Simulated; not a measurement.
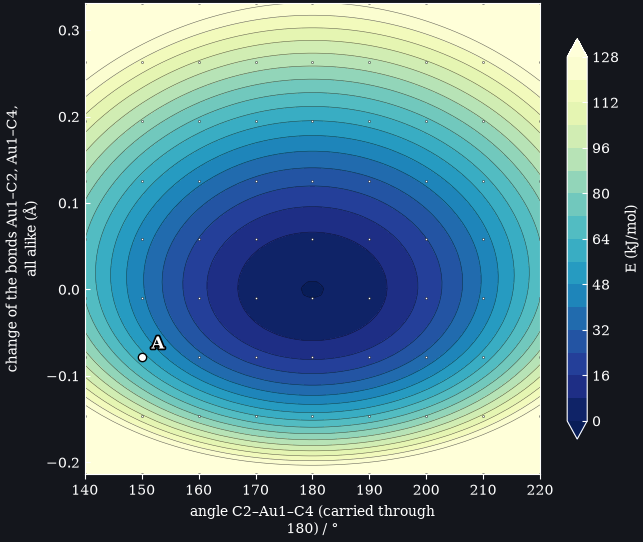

Au(CO)(CN) (C2AuNO). The first coordinate is: angle C2–Au1–C4 (carried through 180); the second: change of the bonds Au1–C2, Au1–C4, all alike. Nothing is relaxed (all other coordinates rigid). The scan uses a 9 × 9 grid; 67 points were computed and 14 follow by symmetry. Points are written as (first, second). All energies are given in kJ/mol relative to the lowest grid point. Method: RKS r2SCAN-D4/def2-TZVP.

Drawn: filled contours, dots at the grid points, one colour for all values above the top of the scale, the point A. Between grid points the surface is interpolated.

Question: Is A at rest? If not, where is it pushed?

Answer: A, at (150°, −0.078 Å), is not a stationary point. The computed force is 2.9 kJ/mol for each degree towards larger values of the first coordinate and 440 kJ/mol for each Å towards larger values of the second coordinate.

Timing: the run behind this (5 atoms in its input) took 11 min (wall time) on one thread of Arm Neoverse V1. The host was shared with other jobs. The program was a development build.
